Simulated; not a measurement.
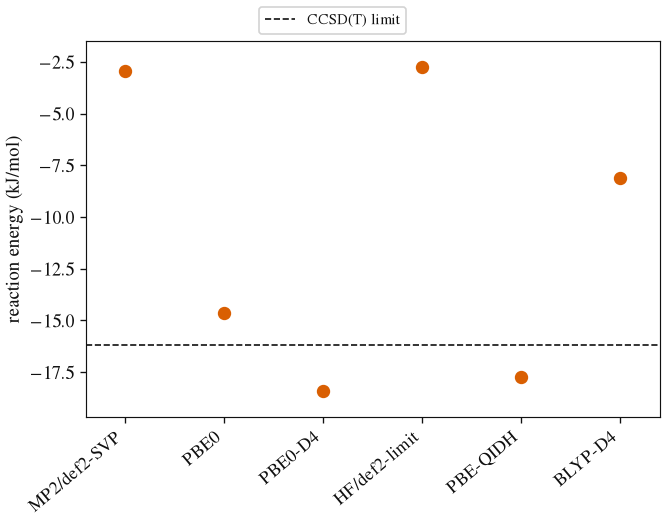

Electronic reaction energy of CH₅FGeSe ([CH3][GeH]([F])[SeH]) + HCl (Cl) → CH₅ClGeSe ([CH3][GeH]([Cl])[SeH]) + HF (F) (SMILES in brackets) at several levels (functionals in def2-TZVPP unless a basis is named), isolated molecules at PBE0-D4 triple-zeta geometries, minima by their frequencies, no zero-point or thermal terms. The line is frozen-core CCSD(T) at the basis limit (MP2 extrapolated from triple and quadruple zeta, plus CCSD(T) less MP2 in a smaller set). PBE-QIDH holds a correlation term that converges slowly with the basis, so part of the distance to the limit is basis error. No dispersion term is added to PBE0 and PBE-QIDH. The distance of MP2/def2-SVP to the limit includes basis error.

What range do the values span, the line included?

Answer. From −18.4 kJ/mol (PBE0-D4) to −2.8 kJ/mol (HF/def2-limit).

Which level comes closest to the line (CCSD(T) limit), and which misses most?

Answer. Closest PBE-QIDH (−17.7 kJ/mol) and PBE0 (−14.6 kJ/mol), against −16.2 kJ/mol; farthest HF/def2-limit (−2.8 kJ/mol).

Note: no scalar relativity up to krypton; outer-core shells are correlated without core-valence functions, which makes the correlated values less sure.
